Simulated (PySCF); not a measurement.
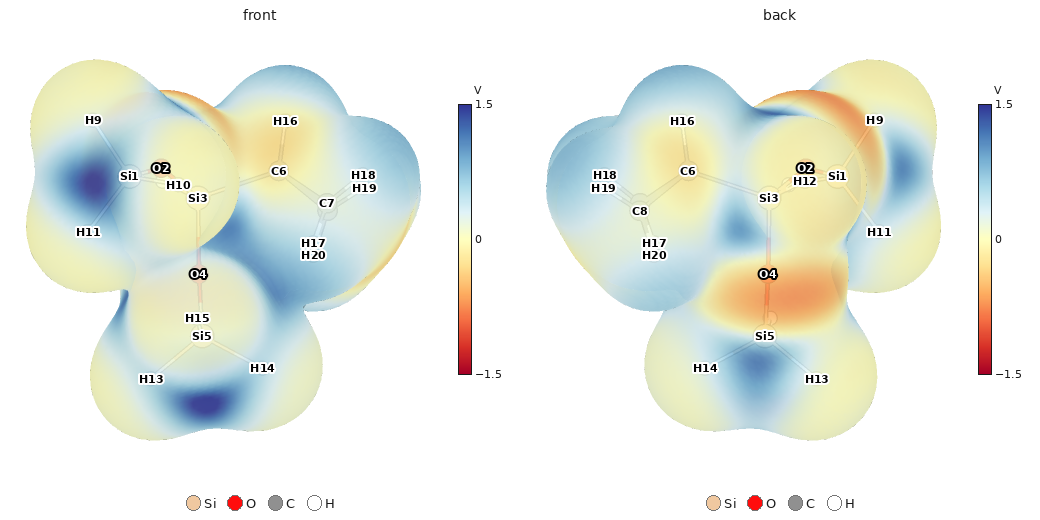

C$_{3}$H$_{12}$O$_{2}$Si$_{3}$. The electrostatic potential painted on the density surface at 0.002 e/bohr³, seen from the front and from behind; the colour scale runs from red (negative) to blue (positive).

Geometry: PBE0-D3(BJ)/def2-SVP.

Method: PySCF 2.14.0, B3LYP/def2-SVPD, SCF density, gas phase.

```yaml
atoms:
  - { symbol: Si, position_ang: [-1.8872, 2.4115, -0.0212] }
  - { symbol: O, position_ang: [-0.5506, 1.7791, -0.7624] }
  - { symbol: Si, position_ang: [0.3219, 0.4683, -1.2686] }
  - { symbol: O, position_ang: [-0.5938, -0.9064, -1.1340] }
  - { symbol: Si, position_ang: [-1.7600, -1.7472, -0.3141] }
  - { symbol: C, position_ang: [1.8250, 0.2483, -0.2150] }
  - { symbol: C, position_ang: [1.7199, -0.4853, 1.1022] }
  - { symbol: C, position_ang: [2.4173, -1.1325, -0.0447] }
  - { symbol: H, position_ang: [-1.9383, 3.8747, -0.3005] }
  - { symbol: H, position_ang: [-1.8190, 2.1937, 1.4553] }
  - { symbol: H, position_ang: [-3.1291, 1.7653, -0.5454] }
  - { symbol: H, position_ang: [0.6380, 0.6668, -2.7058] }
  - { symbol: H, position_ang: [-2.8134, -2.2022, -1.2657] }
  - { symbol: H, position_ang: [-1.1420, -2.9343, 0.3471] }
  - { symbol: H, position_ang: [-2.3837, -0.8790, 0.7327] }
  - { symbol: H, position_ang: [2.5464, 1.0733, -0.2359] }
  - { symbol: H, position_ang: [0.7468, -0.8834, 1.4074] }
  - { symbol: H, position_ang: [2.3211, -0.1119, 1.9353] }
  - { symbol: H, position_ang: [3.5065, -1.2186, -0.0106] }
  - { symbol: H, position_ang: [1.9153, -1.9689, -0.5406] }
```

### Describe the electrostatic potential map.

The most negative region (about −0.7 V, or −16 kcal/mol for a unit charge) lies over O2 and O4, the most positive (about +1.4 V, or +32 kcal/mol for a unit charge) over Si1 and Si5.

### What dipole moment does the calculation give?

Its dipole moment is 0.98 D.

Cost: the TDDFT B3LYP/def2-SVPD run behind this (20 atoms in its input) took 16 min of wall time on one thread of Arm Neoverse N1, with a peak memory of 1.1 GiB. The host was shared with other jobs, which can slow a run.
